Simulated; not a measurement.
Input file:

```
crystal:
  periodic: [false, false, false]
  atoms:
    - {symbol: C, position_ang: [3.098596, -1.045241, -0.872251]}
    - {symbol: C, position_ang: [1.985170, -0.668561, -0.561230]}
    - {symbol: Hf, position_ang: [0.000146, -0.001064, 0.000009]}
    - {symbol: C, position_ang: [-1.303894, -0.072072, -1.730631]}
    - {symbol: C, position_ang: [-2.036440, -0.105259, -2.700487]}
    - {symbol: C, position_ang: [0.103698, 2.033970, 0.740553]}
    - {symbol: C, position_ang: [0.157913, 3.177122, 1.151164]}
    - {symbol: C, position_ang: [-0.784495, -1.296644, 1.551374]}
    - {symbol: C, position_ang: [-1.220381, -2.026080, 2.421009]}
    - {symbol: H, position_ang: [4.075945, -1.376038, -1.145615]}
    - {symbol: H, position_ang: [-2.679142, -0.135477, -3.552184]}
    - {symbol: H, position_ang: [0.207002, 4.180142, 1.512966]}
    - {symbol: H, position_ang: [-1.604107, -2.664808, 3.185303]}
basis:
  gaussian: {orbitals: def2-TZVPP}
hamiltonian: {xc: pbe0, dispersion: d4}
output: {orbitals: {seedname: orbitals}}
```

Launched as:

```sh
dft run in.yaml --threads 2 --pin off --events-out ev --progress --plain --max-ram 32768MiB --backend cuda --devices 0, --max-vram 18GiB
```

Geometry: PBE0-D4/def2-TZVP; core potentials replace the inner electrons of Hf.

Theory: RKS PBE0-D4/def2-TZVPP.

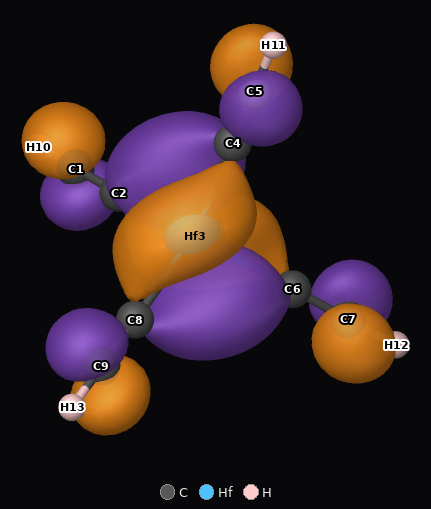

C₈H₄Hf. The LUMO at ±0.08 Å⁻³ᐟ² (orange and purple are the two phases), seen at an oblique angle.

### What is the character of this orbital?

It lies mainly on Hf3 (about 50 %), C1 (about 5 %), C7 (about 5 %), C5 (about 5 %) and C9 (about 5 %). It is one of a degenerate set, so its orientation is arbitrary. Its energy is −2.39 eV.

Cost: the PBE0-D4/def2-TZVPP single point behind this (13 atoms in its input) took 6 s on one NVIDIA H100 GPU, with 2 threads of AMD EPYC 7R13. The host and GPU were shared, and the program was a development build.
